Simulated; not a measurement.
# PtSe2 (1T monolayer): the HSE06 gap against the k mesh of the hybrid

Aim: see how gap, energy and time of PtSe2 (1T monolayer) follow the k mesh of the hybrid.

Main program and level: unnamed code; DFT, HSE06, plane waves, PAW.

## Step 1: The starting structure

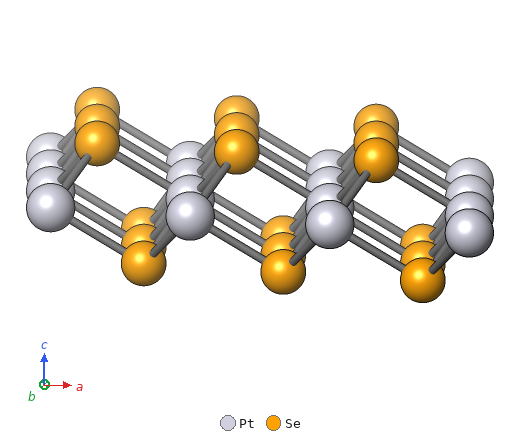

Start, viewed nearly edge on; platinum light grey, selenium orange. 3×3×1 cells are drawn. Some periodic images of atoms are drawn too.

The cell holds 3 atoms: 1 Pt and 2 Se. Cell: a = 3.750 Å, b = 3.750 Å, c = 30.062 Å, α = 90.0°, β = 90.0°, γ = 120.0°. Vacuum lies along c.

The structure was relaxed with PBE. The runs that relaxed it are not among those shown. Spin-orbit coupling is left out unless a step names it. The default PAW set here is soft_2. Its files were made with PBE. The Coulomb interaction is cut off across the vacuum.

## Step 2: k mesh of the hybrid: 3×3×1

input.yaml reads:

```yaml
crystal:
  lattice:
    - [3.7504539886, 0.0, 0.0]
    - [-1.8752269943, 3.2479884299, 0.0]
    - [0.0, 0.0, 30.0620632936]
  atoms:
    - { symbol: Pt, position: [0.0, 0.0, 0.2993806484] }
    - { symbol: Se, position: [0.3333333333, 0.6666666667, 0.3428075459] }
    - { symbol: Se, position: [0.6666666667, 0.3333333333, 0.2559537508] }
  periodic: [true, true, false]
kpoints:
  mp_grid: { grid: [3, 3, 1] }
  band_path:
    path:
      - [0.0, 0.0, 0.0]
      - [0.5, 0.0, 0.0]
      - [0.3333333333, 0.3333333333, 0.0]
      - [0.0333333333, 0.0333333333, 0.0]
      - [0.0, 0.25, 0.0]
      - [0.2, 0.0, 0.0]
    npoints: 1
hamiltonian:
  xc: hse06
scf:
  occupations: { method: fixed }
  n_extra_bands: 5
output:
  eigenvalues: true
  write_density: true
  write_potential: true
  elf: true
  volumetric_format: npy
```

Launch:

```bash
$ dft run input.yaml --threads 3 --pin off --max-ram 92160MiB --backend cuda --events-out ev --progress --plain --runs-dir out --devices 1 --max-vram 13GiB  # rebuilt from the run's record
```

Numbers of over 12 decimals in the logs are rounded to 6 here.

Log:

```text
scf.n_extra_bands = 5 over 25 filled bands (N_el = 50.0): the run solves 30 bands
exact exchange: scf.exx.singularity resolves to wigner_seitz, which cuts the screened interaction at the faces of the exchange supercell's Wigner-Seitz cell, so that each pair interacts once, at the shortest of its separations (the periodic images that this leaves out come, for a point-like exchange hole, to about 0.002 eV on a filled level). The cut falls within the interaction's reach, and what an exchange supercel [...]
GPUs: using 1 of 1 available (devices: 1).
Engine: dft, x86_64-unknown-linux-gnu
Pseudopotentials: kind: paw
Pseudopotential: Pt, paw, valence charge 18, recommended cutoff 420 eV (normal), Pt.paw
Pseudopotential: Se, paw, valence charge 16, recommended cutoff 420 eV (normal), Se.paw
Functional definition: HSE06
  parameter a = 0.25
  parameter omega = 0.11/bohr
  exchange = pbe_x - a*pbe_x_sr(omega) + a*exact_x_sr(omega)
  correlation = pbe_c
davidson cushion auto → on  (no smearing: the cushion is to keep the highest requested band from converging to the state above it; pin scf.eigensolver.cushion to override)
device memory: the entry about to start is reckoned to put 3.2 GiB on a device that reports 45.5 GiB free (of which the cap on the GPU budget leaves the run 13.0 GiB)
GPU FFT provider: cuFFT
GPU libraries: cuBLAS 13.8.2, cuFFT 12.4.0, cuSOLVER 12.3.4
Crystal: 3 atoms, lattice volume = 366.199 Å³
Basis set: ecut = 420 eV, 7157 PW (Γ)
Bands: 30, of which v1, the nominal top of the filled ones, is band 25 counted from 1 (24 counted from 0)
Symmetry: 12 space group operations
Space group: P-3m1 (ITA 164), of the structure as read, at distance tolerance 7.2e-5 Å
k-points: 3 of 9
Non-local potential: Pt, projectors of the file, l = 0: 3, l = 1: 2, l = 2: 2, l = 3: 1
Non-local potential: Se, projectors of the file, l = 0: 2, l = 1: 2, l = 2: 3, l = 3: 1
PAW form: soft (Blöchl's): semilocal exchange-correlation on the pseudo side does not see the compensation charge
PAW frozen core: Pt, regenerated for the run's functional, and the local potential with it (the file was generated under x = pbe(κ = 0.804, μ = 0.219515), c = pbe(β = 0.066725))
PAW frozen core: Se, regenerated for the run's functional, and the local potential with it (the file was generated under x = pbe(κ = 0.804, μ = 0.219515), c = pbe(β = 0.066725))
PAW one-centre angular grid: Pt, 590 points (default); XC on 64 Gauss nodes
PAW one-centre angular grid: Se, 590 points (default); XC on 64 Gauss nodes
Initial density: superposition of atomic densities (neutral atoms: chi_scale 0, normalization atom), corrected by the library's trained network
Initial wavefunctions: pseudopotential atomic-orbital guess
GPU buffer pool allocated for 157464 grid points (all kernels)
GPU transforms: local potential and band sums: pruned to the plane-wave sphere, on 25×25×216
Functional: x = pbe(κ = 0.804, μ = 0.219515), c = pbe(β = 0.066725), warm-up for x = pbe(κ = 0.804, μ = 0.219515) + 0.25 (exact − pbe) at short range (hse, ω = 0.207870 Å⁻¹), c = pbe(β = 0.066725); HSE06 as pw.x's `hse` composes it (authors' and Libxc's form: `xc: wpbeh`)
SCF iter   1: F=—  HF=-23462.462733 eV  |F-HF|=—  |Δ(HF+E_count)|=         —  Δρ=1.91e-3  dr2=1.47e-2  ethr=1.77e-3  ⟨swp⟩=16.3  Hψ=453  notcnv=2
preconditioner: auto → none  [insulator: Δε(μ)=1.827 eV  Ē_g=9.278 eV  n_scr=36 (ndim 8)  ℏωp=9.1 eV  f_vac=0.793]
SCF iter   2: F=—  HF=-23462.464887 eV  |F-HF|=—  |Δ(HF+E_count)|=   2.15e-3  Δρ=1.74e-3  dr2=2.34e-2  ethr=2.94e-5  ⟨swp⟩=6.7  Hψ=288  notcnv=0  defer=1
SCF iter   3: F=—  HF=-23462.461288 eV  |F-HF|=—  |Δ(HF+E_count)|=   3.60e-3  Δρ=6.01e-4  dr2=2.12e-3  ethr=2.94e-5  ⟨swp⟩=4.0  Hψ=244  notcnv=0
iter 4 solved again at ethr=1.81e-7 eV; its pass at ethr=4.25e-6 eV (dr2=9.07e-5 eV) is discarded
[...]
SCF iter   5: F=—  HF=-23467.672085 eV  |F-HF|=—  |Δ(HF+E_count)|=   1.37e-2  Δρ=5.39e-4  dr2=3.95e-4  ethr=2.82e-7  ⟨swp⟩=6.0  Hψ=378  notcnv=0  defer=3
SCF iter   6: F=—  HF=-23467.671970 eV  |F-HF|=—  |Δ(HF+E_count)|=   1.15e-4  Δρ=1.14e-4  dr2=7.10e-5  ethr=2.82e-7  ⟨swp⟩=3.0  Hψ=265  notcnv=0
SCF iter   7: F=—  HF=-23467.672354 eV  |F-HF|=—  |Δ(HF+E_count)|=   3.84e-4  Δρ=1.14e-4  dr2=2.39e-5  ethr=2.31e-8  ⟨swp⟩=5.7  Hψ=343  notcnv=0
SCF iter   8: F=-23467.672348 eV  HF=-23467.672348 eV  |F-HF|=5.07e-8  |Δ(HF+E_count)|=   5.92e-6  Δρ=6.65e-6  dr2=2.54e-6  ethr=2.31e-8  ⟨swp⟩=3.0  Hψ=231  notcnv=0
SCF 2 stopped early in 8 iterations: F = -23467.672348 eV  dr2 = 2.54e-6
hybrid outer 1: dexx = +1.697e-2 eV, tail = 1.61e-4 eV
GPU FFT provider: cuFFT
GPU libraries: cuBLAS 13.8.2, cuFFT 12.4.0, cuSOLVER 12.3.4
GPU buffer pool allocated for 157464 grid points (all kernels)
GPU transforms: local potential and band sums: pruned to the plane-wave sphere, on 25×25×216
Exchange kernel: α = 0.2500, screened, ω = 0.2079 Å⁻¹, Wigner–Seitz truncation, v(0) = 969.9451 eV·Å³, q-mesh 3×3×1, nearest image of the exchange supercell L = 11.25 Å, pair-density grid 24×24×216, without the augmentation charges, whose exchange is taken in its separable form by FFT convolution over the k-point mesh (the finest that the files' search goes to), smooth part of the exact exchange by density-matrix convolution in up to 2.50 GiB of GPU memory as planned if the GPU has room (build and FFT work areas not counted)
Frozen-core exchange: fock
SCF iter   1: F=—  HF=-23467.672809 eV  |F-HF|=—  |Δ(HF+E_count)|=         —  Δρ=4.83e-5  dr2=3.92e-6  ethr=1.61e-6  ⟨swp⟩=3.3  Hψ=204  notcnv=0
preconditioner: auto → none  [insulator: Δε(μ)=2.413 eV  Ē_g=10.633 eV  n_scr=36 (ndim 8)  ℏωp=9.1 eV  f_vac=0.794]
SCF iter   2: F=—  HF=-23467.672812 eV  |F-HF|=—  |Δ(HF+E_count)|=   2.86e-6  Δρ=1.48e-5  dr2=6.73e-7  ethr=7.15e-9  ⟨swp⟩=4.7  Hψ=341  notcnv=0
SCF iter   3: F=—  HF=-23467.672814 eV  |F-HF|=—  |Δ(HF+E_count)|=   1.82e-6  Δρ=7.16e-6  dr2=1.90e-7  ethr=7.36e-10  ⟨swp⟩=5.0  Hψ=293  notcnv=0
SCF iter   4: F=-23467.672814 eV  HF=-23467.672814 eV  |F-HF|=3.67e-8  |Δ(HF+E_count)|=   3.73e-8  Δρ=2.49e-6  dr2=5.12e-8  ethr=3.07e-10  ⟨swp⟩=3.3  Hψ=227  notcnv=0
SCF 3 converged in 4 iterations: F = -23467.672814 eV  dr2 = 5.12e-8
hybrid outer 2: dexx = +2.873e-6 eV, tail = 2.47e-7 eV, Δε = 4.25e-3 eV (about 2.66e-4 eV left of the loop's levels)
device memory: the entry about to start is reckoned to put 1.3 GiB on a device that reports 57.4 GiB free (of which the cap on the GPU budget leaves the run 13.0 GiB)
NSCF: frozen V_eff on 6 k-points
WARN: The output density's exchange-correlation potential varies sharply where the density is thin. Do not read a vacuum level from v_tot or v_xc, or from such a field of the output density. On a cell that repeats whose density bears no net charge and no dipole along the vacuum's axis use v_es (v_loc + v_h of the components); under efield.dipole_correction with no amplitude use v_es + v_field, which holds any externa [...]
hybrid SCF converged: 2 outer / 12 inner (+4 warm-up), last move |dexx| = 2.87e-6 eV, tail = 2.47e-7 eV
Stability not checked: this state was not tested for a lower state beside it, because the functional holds exact exchange (a hybrid, or Hartree-Fock), whose exchange loop this test does not read (fock_operator; see scf.lower_state_search)
Free energy (F): -23467.672815 eV
Frozen-core exchange: fock
Harris-Foulkes:  -23467.672815 eV  (|F-HF|=3.67e-8)
Internal energy: -23467.672815 eV  (E = F + TS)
E sigma→0 (E₀):  -23467.672815 eV
Fermi energy:    -6.099007 eV
--- Per-component energies (eV) ---
  E_band       = -1983.799672
  E_kinetic    = 869.472632
  E_local      = -121788.848925  (includes V_loc(G=0)·N_el)
  E_nonlocal   = -990.618923
  E_hartree    = 60208.414646
  E_xc         = -374.715513
  E_vxc        = -395.324902  (∫ρ·V_xc dr)
  E_exx        = -200.011457  (= α·E_x^exact, valence–valence)
  E_paw        = -13172.883792  (= ΣΔE_a)
  E_vpaw       = 304.698794  (= ΣTr[D̂ρ^β])
  E_aug_tail   = -0.001012  (compensation charges beyond the density's cutoff)
  E_ewald      = 51985.689281
  E_core_change = -4.169753  (= ΣΔE_core)
  E_smearing   = -0.000000  (= −TS)
  E_closure    = 0.000000  (closes the sum)
  Σ components = -23467.672815   (vs F -23467.672815, Δ=-1.46e-11)
--- Band table (eV) ---
  k-point 0: bands = [... 21 lower, -7.7201, -6.6108, -6.0990, -6.0990, -2.4877, -2.4877, -0.8462, -0.2864, ... 1 higher]
  k-point 1: bands = [... 21 lower, -8.8557, -7.7610, -7.1764, -6.7682, -3.6860, -2.8115, -0.2421, 1.1174, ... 1 higher]
  k-point 2: bands = [... 21 lower, -9.3958, -8.4558, -7.4984, -7.4984, -3.6288, -3.6288, 1.0271, 2.8912, ... 1 higher]
  the weakly bound empty levels are not read free of the cell's end (exact_exchange)
```

Wall time 24 s (1 × NVIDIA H100 80GB HBM3 (shared by 6 runs) with 3 threads of AMD EPYC 7R13 (Zen 3), shared host); peak memory 1.5 GiB; 23 s of CPU time.

The column dr2 measures how far the density is from self-consistency, as an energy; F and HF (Harris–Foulkes) agree once it is small.

Numbers from this step:

```
gap                     : 1.981 eV
valence top at          : Γ
conduction bottom at    : k = (0.000, 0.250, 0.000)
least direct gap        : 2.099 eV
exact-exchange fraction : 0.25
```

The gap is indirect, with the least direct gap 0.12 eV higher.

## Step 3: k mesh of the hybrid: 6×6×1

Changes to input.yaml since step 2:

```diff
@@ -11,3 +11,3 @@
 kpoints:
-  mp_grid: { grid: [3, 3, 1] }
+  mp_grid: { grid: [6, 6, 1] }
   band_path:
```

Log:

```text
[...]
GPUs: using 1 of 1 available (devices: 1).
[...]
GPU FFT provider: cuFFT
GPU libraries: cuBLAS 13.8.2, cuFFT 12.4.0, cuSOLVER 12.3.4
Crystal: 3 atoms, lattice volume = 366.199 Å³
Basis set: ecut = 420 eV, 7157 PW (Γ)
Bands: 30, of which v1, the nominal top of the filled ones, is band 25 counted from 1 (24 counted from 0)
[... 1 set-up line as in the run before ...]
[...]
k-points: 7 of 36
[...]
k-point 0: bands = [... 21 lower, -7.8821, -6.7542, -6.2116, -6.2116, -2.5976, -2.5976, -0.9154, -0.3249, ... 1 higher]
  k-point 1: bands = [... 21 lower, -8.5828, -6.6305, -6.3829, -6.3521, -3.9827, -2.8969, -0.1854, 0.0643, ... 1 higher]
  k-point 2: bands = [... 21 lower, -9.0098, -7.8916, -7.2980, -6.8913, -3.8256, -2.9264, -0.3591, 1.0516, ... 1 higher]
  k-point 6: bands = [... 21 lower, -9.5613, -8.5836, -7.6342, -7.6342, -3.7554, -3.7554, 0.9104, 2.8110, ... 1 higher]
  the weakly bound empty levels are not read free of the cell's end (exact_exchange)
[key lines of the parts left out:]
Free energy (F): -23467.576126 eV
Fermi energy:    -6.211614 eV
```

The job ended after 24 s (1 × NVIDIA H100 80GB HBM3 (shared by 6 runs) with 3 threads; peak memory 1.8 GiB; 31 s of CPU time).

This step gave:

```yaml
gap: 1.968 eV
valence_top_at: Γ
conduction_bottom_at: k = (0.000, 0.250, 0.000)
least_direct_gap: 2.127 eV
```

The gap is 1.968 eV, −0.012 eV from the run before at this level.

## Step 4: The series

Differences are against the last row; a negative gap means that bands overlap, and a run with a band path holds that path's time. Times are wall times on 1 × NVIDIA H100 80GB HBM3 (shared by 6 runs) with 3 threads of AMD EPYC 7R13 (Zen 3), shared host, good to a factor of about two.

```csv
k mesh of the hybrid,gap (eV),direct gap (eV),gap error (eV),energy error (meV/atom),irreducible k,time
3×3×1,1.981,2.099,+0.012,−32.2,3,24 s
6×6×1,1.968,2.127,+0.000,+0.0,7,24 s
```

## Step 5: Results

```yaml
3x3x1: 1.981 eV
6x6x1: 1.968 eV
```

**Reading.** The gap holds to 0.02 eV from 3×3×1 on, the cheapest setting tried. At 3×3×1 the gap is off by +0.012 eV and the energy by −32 meV/atom. The gap is read over the mesh and added points near the edges, so meshes differ mainly through the density and, for a hybrid, the exchange operator. The runs have no spin polarisation. For a closed low-spin shell that is the natural state; where a d or f shell is open it is a constraint, and the gap is then not the crystal's own.

[Paths, hosts, dates, memory and timing lines, banners, echoed tables and standing remarks are left out of the program output.]

[Logs are printed without paths, hosts, clocks, repeated set-up lines and the standing remarks that a program may print on its own settings, such as how far it seeks lower states.]

[Runs of the session that timed out or met a known fault of the program may be left out.]

[Cells called generated may have been cut or substituted from an entry of the Crystallography Open Database or the Materials Project.]

[Hosts, paths, dates, database ids (printed as entryN), source tags and the programs' standing remarks are cut or masked in the printed files.]
